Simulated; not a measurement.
# Run report: AcP, single-point calculation

AcP (slab, 8 atoms in the cell), set up with DFT, PBE, plane waves, PAW.

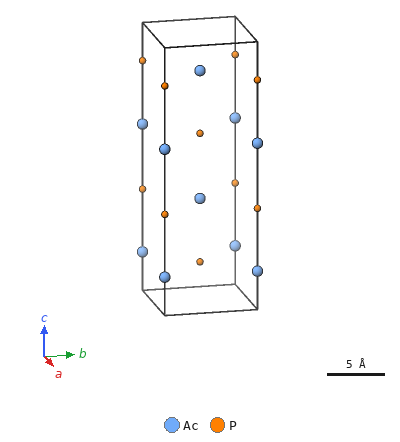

**Figure 1.** The structure as given in the input (ball-and-stick view of the cell of the calculation, with the vacuum cut short, seen slightly off an axis).

## Input file
```yaml
crystal:
  lattice:
    - [8.41228202, 0.0, 0.0]
    - [0.0, 8.41228202, 0.0]
    - [0.0, 0.0, 46.19103649]
  atoms:
    - { symbol: Ac, position: [0.0, 0.0, 0.310424556] }
    - { symbol: P, position: [0.5, 0.5, 0.3098074736] }
    - { symbol: Ac, position: [0.5, 0.5, 0.435575323] }
    - { symbol: P, position: [0.0, 0.0, 0.4350334855] }
    - { symbol: Ac, position: [0.0, 0.0, 0.5644246668] }
    - { symbol: P, position: [0.5, 0.5, 0.564966513] }
    - { symbol: Ac, position: [0.5, 0.5, 0.6895753793] }
    - { symbol: P, position: [0.0, 0.0, 0.6901926029] }
basis:
  ecutwfc: 600
  ecutrho_ratio: 5
kpoints:
  mp_grid: { grid: [8, 8, 1] }
hamiltonian:
  xc: pbe
scf:
  occupations: { method: gaussian, width: 0.05 }
  max_iter: 80
output:
  forces: true
  eigenvalues: true
efield:
  axis: 3
  dipole_correction: true
  ramp_width: 0.04
```

Run on 2 threads of Intel Xeon @ 2.90GHz (Ice Lake), 16 GiB of memory available, shared host.

Launched with:
```bash
dft run input.yaml --threads 2 --pin off --max-ram 4096MiB --backend cpu --events-out ev --progress --plain --runs-dir out
```

## Output
```
band count auto-derived: 69, from the close of a first SCF at 63 (N_el = 104.0; filled up to band 52; 63 by the electrons, moments and atoms)
Engine: dft, x86_64-unknown-linux-gnu
Pseudopotentials: kind: paw
Pseudopotential: Ac, paw, valence charge 21, recommended cutoff 590 eV (normal), Ac.paw
Pseudopotential: P, paw, valence charge 5, recommended cutoff 420 eV (normal), P.paw
Functional definition: PBE
  parameter kappa = 0.804
  parameter beta = 0.06672455060314922
  exchange = pbe_x(kappa = kappa, mu = beta*pi^2/3)
  correlation = pbe_c(beta = beta)
Error: memory limit exceeded: the `cold-start seed` phase of `preliminary scf` needs 6.74 GiB against the run's memory maximum of 4.00 GiB; largest carriers: ion tables 4.43 GiB, wavefunctions 1.54 GiB, unmodelled-tail allowance 0.30 GiB, plane-wave basis 0.22 GiB, trial-orbital tables 0.15 GiB; this run sums exchange and correlation above basis.xc_grid: 1 (its plan line states the level, which a resume's fixed deck keeps): xc box scratch, where this phase holds it, is freed by typing basis.xc_grid: 1 where that is served, the dense box, on which forces and the stress change with where the atoms sit on the grid; above 1 it holds sets of fields, each of the dense FFT grid's size, one where xc_sum_sets_ram_shed is told, and more where that grid is small for the threads, which a lower --threads can ease, or where more sets divide its points along the first axis more evenly among the threads; basis.xc_grid: 2 can take less where it holds more than four sets; beside a kernel that the sum folds it holds no such fields, which stand under nonlocal-correlation fold; on files that bring a core charge a lower level frees more under converged xc re-evaluation or converged xc re-evaluation excess, where this phase holds it, and far more under ion tables or, behind the SCF, source scf tables, which hold that charge on the exchange–correlation grid, the cube of the level in points for each point of the dense grid (where the key is left out runs that use forces, runs that use the stress, dielectric runs by a finite field, finite-displacement phonons, runs of phonons.displacement_patterns under a GGA or a meta-GGA, phonons by method: dfpt, dielectric runs by the response, runs on support functions, runs on PAW files under a meta-GGA or a hybrid on one, runs at kind: all_electron or under a hybrid on a GGA, runs under a text's formulas of a gradient, and runs on PAW files that evaluate rPW86 or Becke's exchange or LYP's correlation can take a finer level, which can go by the root key accuracy; a number is taken as typed; a frozen pass over a finer state takes that state's level too); a lower level also moves a phonon response's frequencies, a U that a linear-response series measures and a field's Born charges, by the response (dielectric, § Limitations, in the input reference) or by a finite field; with basis.ecutrho_ratio left out a phonons.method: dfpt run under a GGA can take a denser grid at level 1, and more memory; under checkpoint.post_process_only, output.atomic_orbital_hamiltonian's pass stands at its saved state's level: that level is lowered only in the run that saves the state, and a lower --threads takes less chiefly on a dense grid that is small for the threads; a later phase of this entry needs more than this one; a spill directory would not be enough: with 15 of 15 wavefunction blocks spilled the largest phase would still need 7.02 GiB
with nothing else changed it takes a maximum of at least 6.75 GiB, with nothing to spare, and 7.42 GiB leaves up to a tenth: --max-ram 7.42GiB where that set the maximum, else more of the term that did, and with no share typed, where 7.42 GiB is over 0.88 of the host's memory or its container's limit, a share of 0.88 or more that holds the maximum too (--max-ram-frac F), where one does; The budget is ten elevenths of this run's memory maximum, which was set by `override`, `--max-ram`. Only more of that lifts it, as far as the next of its terms, where there is one: `probe`, the memory found free on the host or within its container's limit (plus what this process already holds); `hard-limit-fraction`, `--max-ram-frac`'s share of the host's memory or its container's limit, at most the whole. Or run on fewer --threads (every phase holds memory for each worker), or reduce the deck (k-points, bands, cutoff, basis.xc_grid; a resume cannot: its deck is fixed); --dry-run prints the memory plan (there is none under scf.eigensolver.kind: dense, nor of a phonons: deck that is refused for the q-mesh of its integrals; under relax.cell it leaves out what runs after the relaxation; the manual's page Python interface lists what else it leaves out, under The engine at run.memory_plan())
`preliminary scf` is the first of a solve's two SCFs, on fewer bands: with scf.n_extra_bands typed, at a count that the run does not raise, a solve makes one SCF (not on a resume, whose deck is fixed)
```

## What the run reported

- outcome: refused by the program

This input holds a deliberate fault: a lattice typed in bohr (`crystal.lattice`). Numbers in bohr are read as ångström, so the cell is 1.89 times too large and the atoms hardly bond. The program refused the input: “memory limit exceeded: the `cold-start seed` phase of `preliminary scf` needs 6.74 GiB against the run's memory maximum of 4.00 GiB; largest carriers: ion tables 4.43 GiB, wavefunctions 1.54 GiB, unmodelled-tail allowance 0.30 GiB, plane-wave basis 0.22 GiB, trial-orbital tables 0.15 GiB …”

Cost: the run behind this (8 atoms in its input) lasted 4.9 s of wall time on 2 threads of Intel Xeon Platinum 8375C (Ice Lake). The machine was shared with other jobs. The program was a development build.
